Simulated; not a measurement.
The polonium ion Po⁴⁵⁺; electrons: [Kr] 4d3 (high spin). Computed with the in-house radial solver: scalar-relativistic Kohn-Sham, PBEsol, spin-polarised, spherical densities, point nucleus.

```
Z 84
configuration [Kr] 4d3 5s0 5p0 4f0
relativity scalar-relativistic
functional pbe_sol,pbe_sol
spin polarised
nucleus point
c 137.035999084
```

Wanted: the electron density ρ(r) on a logarithmic scale.

The density falls from 1.5×10⁶ electrons/bohr³ at the inner end (r = 0.00060 bohr) to 0.001 at r = 0.938 bohr, a common measure of the size of an atom or ion. The steps in the slope mark the shells; the radial density has its minima at 0.020, 0.086 and 0.28 bohr.

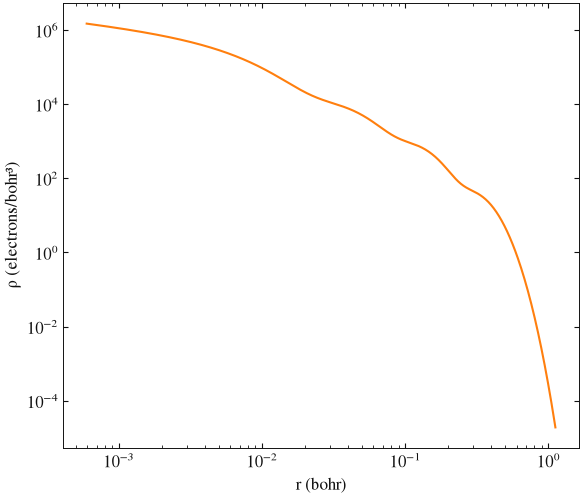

The run behind this took 0.22 s on one thread (processor not recorded).
